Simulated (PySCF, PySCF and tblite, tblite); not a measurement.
# C4H11O+: a path driven as rotation about a bond, and NMR exchange

How fast is rotation about a bond in C4H11O+ (`CC[O+](C)C`), and when do the exchanging lines merge?

Computed with tblite 0.8.0 (tight binding) and PySCF 2.14.0 (DFT, with response routines of our own); each step states its level. Atoms count from 0 throughout.

## 1. The starting structure

16 atoms, charge 1, multiplicity 1; geometry from: force field or distance geometry start.

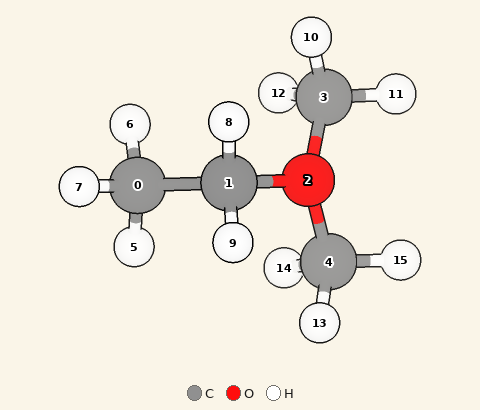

The starting geometry (carbon grey, oxygen red, hydrogen white), atoms numbered.

## 2. GFN2-xTB relaxation, start minimum

Job settings and geometry (Å):

```
{"job": {"xc": "GFN2-xTB", "basis": "xTB", "kind": "relax"}, "charge": 1, "multiplicity": 1}
C      1.717100    -0.188700     0.333200
C      0.749000     0.711600    -0.452700
O     -0.608000     0.333000    -0.321100
C     -1.211700     0.556400     0.937000
C     -0.992200    -0.876100    -0.952800
H      1.650900    -1.225600    -0.008300
H      1.493600    -0.166800     1.403200
H      2.744800     0.163300     0.200000
H      0.871300     1.742100    -0.106600
H      1.023300     0.700600    -1.500700
H     -0.928700     1.526400     1.340500
H     -2.304900     0.531500     0.849100
H     -0.912300    -0.228700     1.661400
H     -0.540800    -0.937100    -1.960300
H     -0.677500    -1.729300    -0.365600
H     -2.081500    -0.903700    -1.067700
```

Started as:

```sh
$ OMP_NUM_THREADS=1 python ens_run.py task.json out
```

One launch serves the whole session.

The log of the run:

```text
step      E/eV     max force
  0    -483.51984    1.890
  1    -483.62587    1.015
  2    -483.65267    0.320
  3    -483.65670    0.158
  4    -483.65918    0.118
  5    -483.66041    0.142
  6    -483.66168    0.127
  7    -483.66273    0.093
  8    -483.66374    0.077
  9    -483.66463    0.070
 10    -483.66539    0.070
 11    -483.66591    0.057
 12    -483.66619    0.033
 13    -483.66635    0.026
 14    -483.66647    0.036
 15    -483.66659    0.042
 16    -483.66671    0.035
 17    -483.66682    0.024
 18    -483.66692    0.029
 19    -483.66702    0.033
 20    -483.66713    0.029
 21    -483.66721    0.020
 22    -483.66726    0.018
 23    -483.66729    0.013
 24    -483.66732    0.011
 25    -483.66734    0.011
 26    -483.66735    0.009
 27    -483.66736    0.007
 28    -483.66737    0.006
 29    -483.66738    0.007
 30    -483.66738    0.007
 31    -483.66739    0.007
 32    -483.66739    0.006
 33    -483.66740    0.010
 34    -483.66741    0.007
 35    -483.66741    0.004
 36    -483.66742    0.004
 37    -483.66742    0.003
 38    -483.66742    0.003
 39    -483.66742    0.004
 40    -483.66742    0.003
```

Relaxing gained 0.148 eV and moved the atoms by 0.04 Å on average (rms).

## 3. Relaxed scan, rotation

Job settings and geometry (Å):

```
{"job": {"xc": "GFN2-xTB", "basis": "xTB", "coordinate": [["t", [0, 1, 2, 3], 0.16666666666666666], ["t", [0, 1, 2, 4], 0.16666666666666666], ["t", [8, 1, 2, 3], 0.16666666666666666], ["t", [8, 1, 2, 4], 0.16666666666666666], ["t", [9, 1, 2, 3], 0.16666666666666666], ["t", [9, 1, 2, 4], 0.16666666666666666]], "kind": "drive"}, "charge": 1, "multiplicity": 1}
C      1.688678    -0.200237     0.342618
C      0.782509     0.718728    -0.447785
O     -0.652505     0.403787    -0.377241
C     -1.209340     0.547122     0.946459
C     -0.990242    -0.875690    -0.953141
H      1.640696    -1.227306    -0.009069
H      1.476874    -0.169968     1.408023
H      2.710914     0.142678     0.204692
H      0.867014     1.749982    -0.097235
H      1.029205     0.692970    -1.511717
H     -0.921133     1.521257     1.338910
H     -2.294883     0.510417     0.855511
H     -0.871611    -0.242431     1.619306
H     -0.542507    -0.937899    -1.943951
H     -0.646499    -1.705632    -0.334127
H     -2.074768    -0.918834    -1.052664
```

The log of the run:

```text
point  coordinate     E/eV
  0     14.700     -483.65039
  1     29.500     -483.59990
  2     44.600     -483.53590
  3     60.000     -483.50079
  4     75.400     -483.51713
  5     90.600     -483.56678
  6    105.500     -483.61917
  7    120.200     -483.64675
```

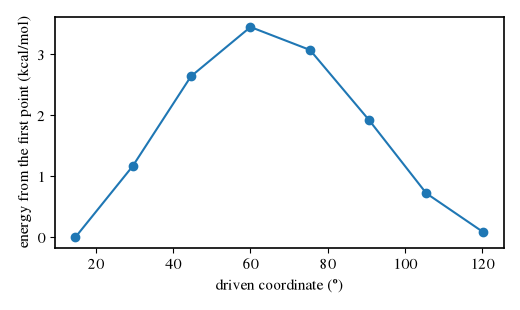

Energy along the scan.

## 4. Nudged elastic band, leg 1

The job, as its differences from that of step 3:

```diff
@@ -1,2 +1,2 @@
-{"job": {"xc": "GFN2-xTB", "basis": "xTB", "coordinate": [["t", [0, 1, 2, 3], 0.16666666666666666], ["t", [0, 1, 2, 4], 0.16666666666666666], ["t", [8, 1, 2, 3], 0.16666666666666666], ["t", [8, 1, 2, 4], 0.16666666666666666], ["t", [9, 1, 2, 3], 0.16666666666666666], ["t", [9, 1, 2, 4], 0.16666666666666666]], "kind": "drive"}, "charge": 1, "multiplicity": 1}
+{"job": {"xc": "GFN2-xTB", "basis": "xTB", "kind": "neb"}, "charge": 1, "multiplicity": 1}
 C      1.688678    -0.200237     0.342618
```

The log of the run:

```text
image   E - E0 / eV
  0       0.0000
  1       0.0271
  2       0.1103
  3       0.1666
  4       0.1283
  5       0.0461
  6       0.0154
```

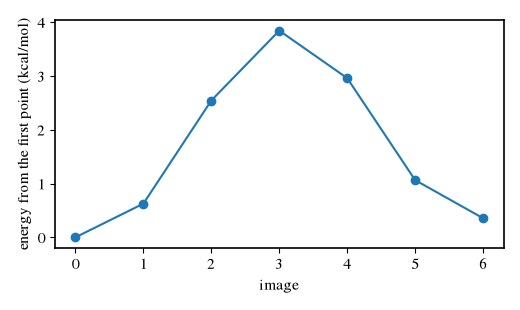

Energy along the band.

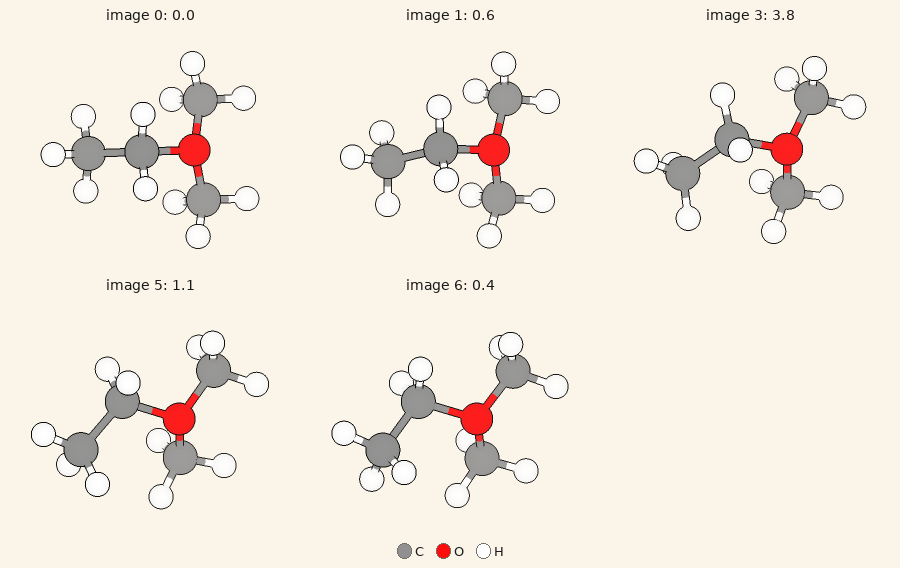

Images along the band, with energies in kcal/mol.

## 5. Saddle search, leg 1

Job settings and geometry (Å):

```
{"job": {"xc": "GFN2-xTB", "basis": "xTB", "kind": "saddle"}, "charge": 1, "multiplicity": 1}
C      1.822911    -0.390555    -0.122150
C      0.813740     0.735627    -0.134641
O     -0.613496     0.341445    -0.326487
C     -1.468824     0.854094     0.715603
C     -0.861412    -1.059191    -0.571138
H      1.873351    -0.920861    -1.068226
H      1.650304    -1.097088     0.684940
H      2.798655     0.061723     0.044847
H      0.868713     1.286326     0.805236
H      1.018214     1.419350    -0.963348
H     -1.328826     1.933218     0.770013
H     -2.503089     0.652754     0.436858
H     -1.252932     0.395388     1.682976
H     -0.287243    -1.364436    -1.443036
H     -0.608999    -1.680482     0.288744
H     -1.921070    -1.167312    -0.800192
```

The log of the run:

```text
step      E/eV     max force
  0    -483.50081   0.0183
  1    -483.50078   0.0568
  2    -483.50095   0.0154
  3    -483.50090   0.0295
  4    -483.50094   0.0060
  5    -483.50094   0.0000
lowest wavenumbers (cm-1): -124.3 194.7 237.7 291.8 326.0 365.5
```

Point group C1; 1 imaginary mode, 124i cm⁻¹, carried by C1, C0, C3, H8. Steps downhill from it reached both ends.

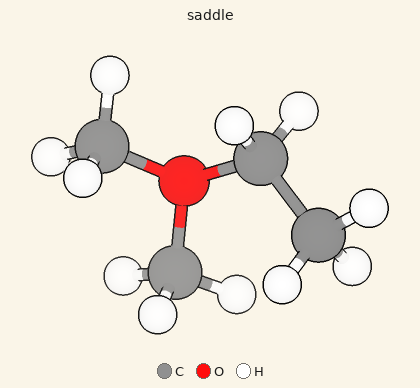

The saddle point.

## 6. DFT refinement, start: PBE0-D3(BJ)/def2-SVP

Job settings and geometry (Å):

```
{"job": {"xc": "PBE0", "basis": "def2-SVP", "kind": "refine"}, "charge": 1, "multiplicity": 1}
C      1.688678    -0.200237     0.342618
C      0.782509     0.718728    -0.447785
O     -0.652505     0.403787    -0.377241
C     -1.209340     0.547122     0.946459
C     -0.990242    -0.875690    -0.953141
H      1.640696    -1.227306    -0.009069
H      1.476874    -0.169968     1.408023
H      2.710914     0.142678     0.204692
H      0.867014     1.749982    -0.097235
H      1.029205     0.692970    -1.511717
H     -0.921133     1.521257     1.338910
H     -2.294883     0.510417     0.855511
H     -0.871611    -0.242431     1.619306
H     -0.542507    -0.937899    -1.943951
H     -0.646499    -1.705632    -0.334127
H     -2.074768    -0.918834    -1.052664
```

The log of the run:

```text
step      E/eV     max force
  0     -6354.55715   1.1438
  1     -6354.66283   0.3514
  2     -6354.66820   0.0979
  3     -6354.66918   0.0302
  4     -6354.66928   0.0171
  5     -6354.66928   0.0114
```

It took 43 s on 1 thread of INTEL XEON PLATINUM 8581C at 2.30GHz, shared host; peak memory 0.56 GiB.

Relaxing gained 0.112 eV and moved the atoms by 0.07 Å on average (rms).

**DFT refinement, saddle of leg 1: PBE0-D3(BJ)/def2-SVP**

Job settings and geometry (Å):

```
{"job": {"xc": "PBE0", "basis": "def2-SVP", "kind": "refine"}, "charge": 1, "multiplicity": 1}
C      1.828103    -0.387939    -0.144804
C      0.814259     0.733969    -0.127077
O     -0.611330     0.336700    -0.324201
C     -1.471114     0.859715     0.709146
C     -0.863285    -1.065712    -0.552541
H      1.889887    -0.884941    -1.108148
H      1.649839    -1.122099     0.635930
H      2.800037     0.061474     0.048366
H      0.873560     1.261503     0.826011
H      1.009474     1.438281    -0.940515
H     -1.333569     1.939528     0.754033
H     -2.504219     0.652814     0.430428
H     -1.255754     0.409794     1.680823
H     -0.251725    -1.397915    -1.388081
H     -0.661809    -1.671399     0.331883
H     -1.912354    -1.163771    -0.831252
```

The log of the run:

```text
step      E/eV     max force
  0     -6354.40520   1.2220
  1     -6354.52105   0.3196
  2     -6354.52470   0.2887
  3     -6354.53175   0.0966
  4     -6354.53224   0.0666
  5     -6354.53248   0.0303
  6     -6354.53258   0.0195
  7     -6354.53261   0.0093
```

It took 56 s on 1 thread of INTEL XEON PLATINUM 8581C at 2.30GHz, shared host; peak memory 0.57 GiB.

The energy fell by 0.127 eV, and the atoms moved 0.09 Å (root mean square).

## 7. DFT refinement, end: PBE0-D3(BJ)/def2-SVP

Job settings and geometry (Å):

```
{"job": {"xc": "PBE0", "basis": "def2-SVP", "kind": "refine"}, "charge": 1, "multiplicity": 1}
C      1.904472    -0.226001    -0.534688
C      0.827112     0.469732     0.272521
O     -0.512377     0.185092    -0.268091
C     -1.511856     1.047756     0.313955
C     -0.882516    -1.203192    -0.128867
H      1.745407    -0.074154    -1.599337
H      1.967459    -1.289476    -0.323980
H      2.863346     0.215449    -0.275740
H      0.859359     0.179284     1.327363
H      0.948675     1.551604     0.190543
H     -1.238019     2.081818     0.107447
H     -2.467041     0.836381    -0.165604
H     -1.597134     0.894136     1.391812
H     -0.155108    -1.809033    -0.665050
H     -0.921652    -1.502547     0.920675
H     -1.859701    -1.342205    -0.589634
```

The log of the run:

```text
step      E/eV     max force
  0     -6354.54169   1.4746
  1     -6354.64641   0.2422
  2     -6354.65032   0.1143
  3     -6354.65109   0.0544
  4     -6354.65130   0.0258
  5     -6354.65134   0.0412
  6     -6354.65144   0.0172
  7     -6354.65148   0.0135
```

It took 57 s on 1 thread of INTEL XEON PLATINUM 8581C at 2.30GHz, shared host; peak memory 0.58 GiB.

Relaxing gained 0.110 eV and moved the atoms by 0.09 Å on average (rms).

## 8. Shieldings, start: PBE0/pcSseg-1

Job settings and geometry (Å):

```
{"job": {"kind": "nmr", "xc": "PBE0", "basis": "pcSseg-1", "pop": false}, "charge": 1, "multiplicity": 1}
C      1.746680    -0.190157     0.346024
C      0.822798     0.699805    -0.430582
O     -0.611702     0.313362    -0.305294
C     -1.246456     0.554870     0.980929
C     -1.023434    -0.908409    -0.979483
H      1.722247    -1.233337     0.000172
H      1.560507    -0.154906     1.428952
H      2.771195     0.178700     0.183776
H      0.833419     1.745088    -0.095691
H      0.997060     0.677716    -1.513971
H     -0.932511     1.552289     1.306112
H     -2.327859     0.534246     0.805963
H     -0.941591    -0.218997     1.698050
H     -0.562124    -0.892906    -1.972678
H     -0.700934    -1.782240    -0.397348
H     -2.114894    -0.866181    -1.066342
```

The log of the run:

```text
coarse grid: 12256 points
cycle   1  E = -233.5976182058  dE =  5.445e-01  |g| = 2.936e-01  |ddm| = 3.104e+00
cycle   2  E = -233.6041975240  dE = -6.579e-03  |g| = 2.351e-01  |ddm| = 4.624e-01
cycle   3  E = -233.6169701292  dE = -1.277e-02  |g| = 4.343e-02  |ddm| = 1.911e-01
cycle   4  E = -233.6173607589  dE = -3.906e-04  |g| = 1.274e-02  |ddm| = 3.161e-02
cycle   5  E = -233.6173800200  dE = -1.926e-05  |g| = 6.614e-03  |ddm| = 8.901e-03
cycle   6  E = -233.6173876031  dE = -7.583e-06  |g| = 5.310e-04  |ddm| = 3.653e-03
final grid: 115136 points
cycle   7  E = -233.6599831510  dE = -2.649e-05  |g| = 1.368e-02  |ddm| = 2.438e-02
cycle   8  E = -233.6599513190  dE =  3.183e-05  |g| = 1.957e-02  |ddm| = 1.597e-02
cycle   9  E = -233.6600184635  dE = -6.714e-05  |g| = 1.876e-03  |ddm| = 9.314e-03
cycle  10  E = -233.6600192476  dE = -7.840e-07  |g| = 1.148e-04  |ddm| = 1.335e-03
cycle  11  E = -233.6600192500  dE = -2.384e-09  |g| = 4.070e-05  |ddm| = 1.181e-04
cycle  12  E = -233.6600192503  dE = -3.417e-10  |g| = 1.335e-05  |ddm| = 3.720e-05
converged SCF energy = -233.6600192503

GIAO shielding tensors (ppm)
atom      isotropic    diamagn.    paramagn.     s11        s22        s33       span
  0 C      175.562     250.184     -74.622    163.234    179.099    184.352     21.118
  1 C       88.327     250.663    -162.336     41.945     53.520    169.516    127.572
  2 O      302.994     403.155    -100.161    231.770    331.835    345.376    113.606
  3 C      111.599     250.300    -138.701     65.280     85.378    184.141    118.861
  4 C      111.477     250.284    -138.807     64.945     85.298    184.187    119.242
  5 H       29.421      30.146      -0.725     24.980     28.319     34.964      9.984
  6 H       29.415      30.133      -0.718     24.979     28.309     34.958      9.979
  7 H       29.478      27.209       2.269     25.373     25.707     37.353     11.980
  8 H       26.600      31.003      -4.403     21.963     26.343     31.493      9.530
  9 H       26.608      31.018      -4.411     21.971     26.353     31.499      9.528
 10 H       27.222      29.740      -2.518     23.727     24.485     33.455      9.728
 11 H       26.945      28.947      -2.001     23.395     24.414     33.027      9.632
 12 H       26.957      30.692      -3.735     23.324     25.049     32.498      9.174
 13 H       27.215      29.722      -2.507     23.722     24.477     33.446      9.724
 14 H       26.945      30.677      -3.732     23.314     25.033     32.489      9.176
 15 H       26.943      28.940      -1.997     23.394     24.410     33.024      9.630
```

Wall time 9.9 s (1 thread of INTEL XEON PLATINUM 8581C at 2.30GHz, shared host); peak memory 0.7 GiB.

In short: HOMO -14.57 eV, LUMO -4.17 eV.

(Part 1 of 2 ends here.)

Hardware used for the timed runs behind this: one thread of Intel Xeon Platinum 8581C. The machines were shared with other jobs.
